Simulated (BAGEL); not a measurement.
# C3H3FO (SMILES F/C=C1/CO1): levels of theory compared

Wanted: a comparison of 4 runs (HF/6-31G*, B3LYP/6-31G*, PBE0/6-31G*, RI-MP2/6-31G*) of C3H3FO. 

Program for the calculation: BAGEL 1.2.2.

26 further runs of the same task are left out: 26 set aside as unsound or not needed.

### Step 1. Starting point

The species is C3H3FO (8 atoms), meant as a singlet with charge 0. SMILES: `F/C=C1/CO1`. The shape is that of a GFN2-xTB optimisation.

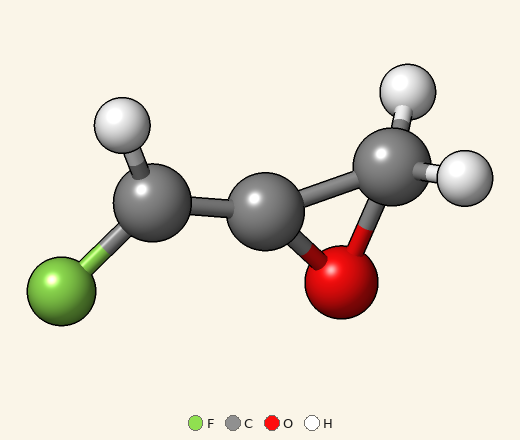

The structure, seen from a chosen angle (fluorine green, carbon grey, oxygen red, hydrogen white).

### Step 2. The energy at HF/6-31G(d) (density fitting with qzvpp-jkfit, spherical functions) (run 1)

hf.json reads:

```json
{ "bagel" : [

{
  "title" : "molecule",
  "basis" : "6-31gs.json",
  "df_basis" : "qzvpp-jkfit",
  "angstrom" : "true",
  "geometry" : [
    { "atom" : "F", "xyz" : [       0.375040,       1.538240,       1.929380 ] },
    { "atom" : "C", "xyz" : [      -0.204430,       1.123240,       0.785400 ] },
    { "atom" : "C", "xyz" : [       0.134160,       0.011880,       0.184890 ] },
    { "atom" : "C", "xyz" : [       0.026460,      -0.962900,      -0.866560 ] },
    { "atom" : "O", "xyz" : [       0.938840,      -1.062910,       0.228450 ] },
    { "atom" : "H", "xyz" : [      -0.963200,       1.797670,       0.425910 ] },
    { "atom" : "H", "xyz" : [       0.480370,      -0.767520,      -1.830410 ] },
    { "atom" : "H", "xyz" : [      -0.787250,      -1.677710,      -0.857050 ] }
  ]
},

{
  "title" : "hf"
},

{
  "title" : "print",
  "file" : "orbitals.molden",
  "orbitals" : "true"
}

]}
```

The basis set 6-31G* is read from a file made from the Basis Set Exchange's data (not shown).

Launch:

```console
$ BAGEL_NUM_THREADS=1 BAGEL hf.json > hf.out
```

What it wrote:

```text
* using 1 threads per process

  ===============================================================
  ===============================================================

  *** Geometry ***

  { "atom" : "F", "xyz" : [      0.708723,      2.906852,      3.646000 ] },
  { "atom" : "C", "xyz" : [     -0.386317,      2.122616,      1.484191 ] },
  { "atom" : "C", "xyz" : [      0.253526,      0.022450,      0.349391 ] },
[... 4 lines of this table left out ...]
  { "atom" : "H", "xyz" : [     -1.487687,     -3.170412,     -1.619590 ] },

  Number of auxiliary basis functions:      433

  Since a DF basis is specified, we compute 2- and 3-index integrals:
    o Being stored without compression. Storage requirement is 0.020 GB

  Number of basis functions:       76
  Number of electrons      :       38

    * METHOD: MOLECULE                             0.18

  *** RHF ***

  === Nuclear Repulsion ===
   161.2047831828

      * DIIS with orbital gradients will be used.

  === RHF iteration (6-31gs.json) ===
      0       -289.35812428          0.02016006           0.05
      1       -289.47035978          0.01358352           0.05
      2       -289.53455288          0.00211635           0.05
[... 11 lines of this table left out ...]
     14       -289.53677566          0.00000001           0.05
    * SCF iteration converged.

    * Permanent dipole moment:
           (    0.831355,     0.051811,     1.132440) a.u.

    * METHOD: HF                                   0.82

    * METHOD: PRINT                                0.01

  ===============================================================
```

It took 1.2 s on 1 thread of Arm Neoverse V2, shared host; peak memory 0.095 GiB.

### Step 3. The energy at B3LYP/6-31G(d) (density fitting with qzvpp-jkfit, spherical functions) (run 2)

input.json reads:

```json
{ "bagel" : [

{
  "title" : "molecule",
  "basis" : "6-31gs.json",
  "df_basis" : "qzvpp-jkfit",
  "angstrom" : true,
  "geometry" : [
    { "atom" : "F", "xyz" : [    0.375040,    1.538240,    1.929380 ] },
    { "atom" : "C", "xyz" : [   -0.204430,    1.123240,    0.785400 ] },
    { "atom" : "C", "xyz" : [    0.134160,    0.011880,    0.184890 ] },
    { "atom" : "C", "xyz" : [    0.026460,   -0.962900,   -0.866560 ] },
    { "atom" : "O", "xyz" : [    0.938840,   -1.062910,    0.228450 ] },
    { "atom" : "H", "xyz" : [   -0.963200,    1.797670,    0.425910 ] },
    { "atom" : "H", "xyz" : [    0.480370,   -0.767520,   -1.830410 ] },
    { "atom" : "H", "xyz" : [   -0.787250,   -1.677710,   -0.857050 ] }
  ]
},
{ "title" : "ks", "xc_func" : "b3lyp" },
{ "title" : "print", "file" : "orbitals.molden", "orbitals" : true }

]}
```

The basis set 6-31G* is read from a file made from the Basis Set Exchange's data (not shown).

Launch:

```console
$ BAGEL_NUM_THREADS=1 BAGEL input.json > input.out
```

What it wrote:

```text
* using 1 threads per process

  ===============================================================
  ===============================================================

  *** Geometry ***

  { "atom" : "F", "xyz" : [      0.708723,      2.906852,      3.646000 ] },
  { "atom" : "C", "xyz" : [     -0.386317,      2.122616,      1.484191 ] },
  { "atom" : "C", "xyz" : [      0.253526,      0.022450,      0.349391 ] },
[... 4 lines of this table left out ...]
  { "atom" : "H", "xyz" : [     -1.487687,     -3.170412,     -1.619590 ] },

  Number of auxiliary basis functions:      433

  Since a DF basis is specified, we compute 2- and 3-index integrals:
    o Being stored without compression. Storage requirement is 0.020 GB

  Number of basis functions:       76
  Number of electrons      :       38

    * METHOD: MOLECULE                             0.18

  *** Kohn-Sham DFT ***

    * Removing 14904 points whose weight is below 1.00e-10
    * Grid points: 104344

  === Nuclear Repulsion ===
   161.2047831828

       - DIIS with orbital gradients will be used.

  === KS iteration (b3lyp / 6-31gs.json) ===
      0       -260.49120359          0.14919268           0.30
      1       -229.58738125          0.22720633           0.29
      2       -254.73738585          0.19226341           0.29
[... 15 lines of this table left out ...]
     18       -291.07547905          0.00000001           0.29
    * SCF iteration converged.

    * Permanent dipole moment:
           (    0.641791,     0.083406,     0.914923) a.u.

    * METHOD: KS                                   5.92

    * METHOD: PRINT                                0.01

  ===============================================================
```

It took 6.3 s on 1 thread of Arm Neoverse V2, shared host; peak memory 0.38 GiB.

Run 3 isn't shown in full; the table further down has it.

### Step 4. The energy at RI-MP2/6-31G(d) (density fitting with qzvpp-jkfit, spherical functions) (run 4)

mp2.json reads:

```json
{ "bagel" : [

{
  "title" : "molecule",
  "basis" : "6-31gs.json",
  "df_basis" : "qzvpp-jkfit",
  "angstrom" : true,
  "geometry" : [
    { "atom" : "F", "xyz" : [    0.375040,    1.538240,    1.929380 ] },
    { "atom" : "C", "xyz" : [   -0.204430,    1.123240,    0.785400 ] },
    { "atom" : "C", "xyz" : [    0.134160,    0.011880,    0.184890 ] },
    { "atom" : "C", "xyz" : [    0.026460,   -0.962900,   -0.866560 ] },
    { "atom" : "O", "xyz" : [    0.938840,   -1.062910,    0.228450 ] },
    { "atom" : "H", "xyz" : [   -0.963200,    1.797670,    0.425910 ] },
    { "atom" : "H", "xyz" : [    0.480370,   -0.767520,   -1.830410 ] },
    { "atom" : "H", "xyz" : [   -0.787250,   -1.677710,   -0.857050 ] }
  ]
},
{ "title" : "hf" },
{ "title" : "mp2", "ncore" : 5 }

]}
```

The basis set 6-31G* is read from a file made from the Basis Set Exchange's data (not shown).

Launch:

```console
$ BAGEL_NUM_THREADS=1 BAGEL mp2.json > mp2.out
```

What it wrote:

```text
* using 1 threads per process

  ===============================================================
  ===============================================================

  *** Geometry ***

  { "atom" : "F", "xyz" : [      0.708723,      2.906852,      3.646000 ] },
  { "atom" : "C", "xyz" : [     -0.386317,      2.122616,      1.484191 ] },
  { "atom" : "C", "xyz" : [      0.253526,      0.022450,      0.349391 ] },
[... 4 lines of this table left out ...]
  { "atom" : "H", "xyz" : [     -1.487687,     -3.170412,     -1.619590 ] },

[... 23 lines left out ...]
    * SCF iteration converged.
[... 1 line left out ...]
    * Permanent dipole moment:
[... 2 lines left out ...]
    * METHOD: HF                                   0.85

  *** RHF ***

  === Nuclear Repulsion ===
   161.2047831828

      * DIIS with orbital gradients will be used.

  === RHF iteration (6-31gs.json) ===
      0       -289.53677566          0.00000000           0.05
    * SCF iteration converged.

    * Permanent dipole moment:
           (    0.831355,     0.051812,     1.132440) a.u.

  === DF-MP2 calculation ===

    * freezing 5 orbitals
    * 3-index integral transformation done
    * assembly done

      MP2 correlation energy:   -0.7162611329      0.04

      MP2 total energy:       -290.2530367921

    * METHOD: MP2                                  0.16

  ===============================================================
```

Wall time 1.4 s (1 thread of Arm Neoverse V2, shared host); peak memory 0.095 GiB.

### Step 5. The series

```csv
run,level,frozen core orbitals,energy (Eh),dipole moment (D),HOMO energy (eV),LUMO energy (eV),wall time
1,"HF/6-31G* (density fitting with qzvpp-jkfit, spherical functions)",–,-289.536776,3.57,-9.87,5.51,1.2 s
2,"B3LYP/6-31G* (density fitting with qzvpp-jkfit, spherical functions)",–,-291.075479,2.85,-6.36,1.18,6.3 s
3,"PBE0/6-31G* (density fitting with qzvpp-jkfit, spherical functions)",–,-290.768720,2.91,-6.66,1.39,6.3 s
4,"RI-MP2/6-31G* (density fitting with qzvpp-jkfit, spherical functions)",5,-290.253037,–,–,–,1.4 s
```

### Step 6. Summary of results

| quantity | value |
| --- | --- |
| run 4: total energy | -290.25304 Eh |
| run 4: correlation energy (5 core orbitals frozen) | -716.3 mEh |

Over runs 1, 2, 3 the dipole moment (its size) runs from 2.85 D (B3LYP/6-31G*) to 3.57 D (HF/6-31G*). Over runs 1, 2, 3 the HOMO–LUMO gap runs from 7.54 eV (B3LYP/6-31G*) to 15.37 eV (HF/6-31G*). Exact exchange widens orbital gaps. Totals of different functionals can't be ranked against each other. All runs together took 15 s, the longest 6.3 s.
